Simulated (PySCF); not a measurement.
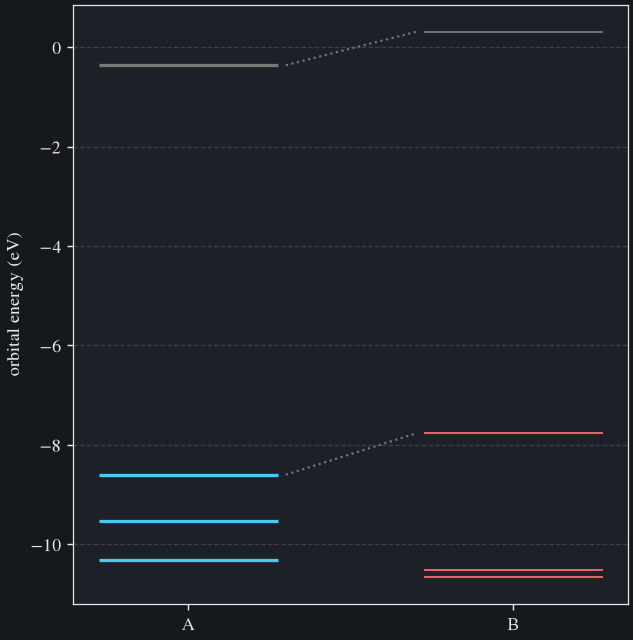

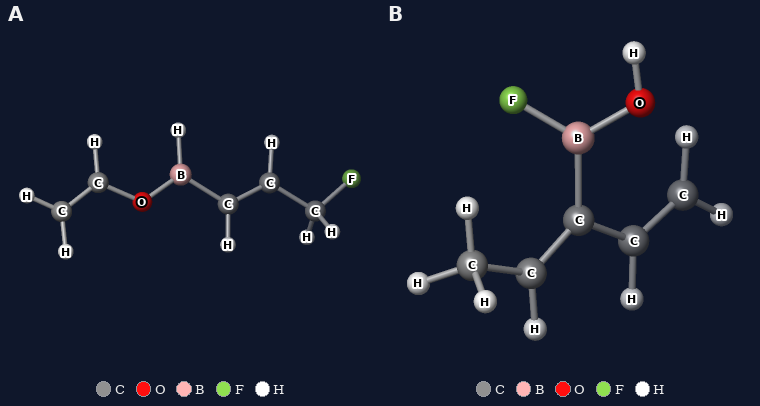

Related molecules: A is C₅H₈BFO, SMILES C=COB/C=C/CF; B is C₅H₈BFO, SMILES C=C/C(=C/C)B(O)F. Frontier orbital energies, CAM-B3LYP/def2-SVPD in PySCF, at a GFN2-xTB geometry (no frequency check); drawn are at most three filled levels and, in grey, the LUMO with any level within 0.03 eV of it; dotted lines join the HOMOs and the LUMOs.

### What does the change do to the frontier levels?

From A to B the HOMO rises by 0.83 eV and the LUMO rises by 0.67 eV, so the separation goes from 8.24 to 8.08 eV.

Caveats, for all or some of the runs: empty levels above zero depend strongly on the basis; one conformer of a flexible molecule; the tight-binding geometry is rougher than a DFT one and adds to the error.

Timing: of two timed runs behind this (TDDFT CAM-B3LYP/def2-SVPD; inputs of 16 atoms), the shorter needed 2.2 min of wall time and the longer 2.3 min, on one thread of Intel Xeon at 2.5 GHz. The hosts were shared, so the times are rough.
